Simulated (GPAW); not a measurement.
# Na chain with one C atom in line: one junction, four ways to compute it

The conductance of a Na chain with one C atom in line at zero bias, for electrons of each energy, on one geometry (GPAW), by PBE and DZP basis; PBE and SZP basis; PBE and SZ basis; RPBE and DZP basis. SZ, SZP and DZP are atomic-orbital bases of growing size. The atoms stand where they were built, without relaxation. Both spins are treated alike.

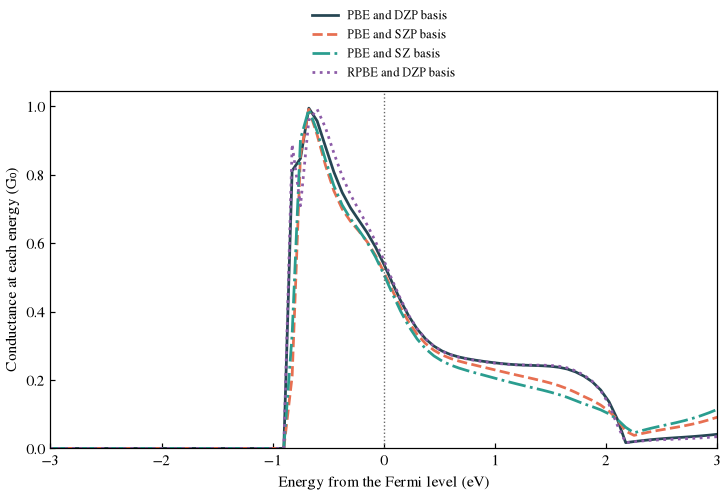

| run | conductance at the Fermi level (G₀ = 2e²/h) |
| --- | --- |
| PBE and DZP basis | 0.538 |
| PBE and SZP basis | 0.515 |
| PBE and SZ basis | 0.508 |
| RPBE and DZP basis | 0.550 |

At the Fermi level the conductances lie within 9 % of each other. The largest difference from the first one anywhere in the window is 0.60 G₀. Peaks and dips narrower than the step between energies can be missed or misdrawn.

Wall times in the study that this comes from, which may hold more runs than are used here (GPAW, transmission, Na12C, 13 atoms, k-mesh 1×1×2, transverse mesh 1×1), all on 1 thread of AMD EPYC 9R45 (Zen 5), shared host:

| level | basis | wall time |
| --- | --- | --- |
| PBE, LCAO | dzp | 64 s |
| PBE, LCAO | szp(dzp) | 50 s |
| PBE, LCAO | sz(dzp) | 47 s |
| RPBE, LCAO | dzp | 72 s |
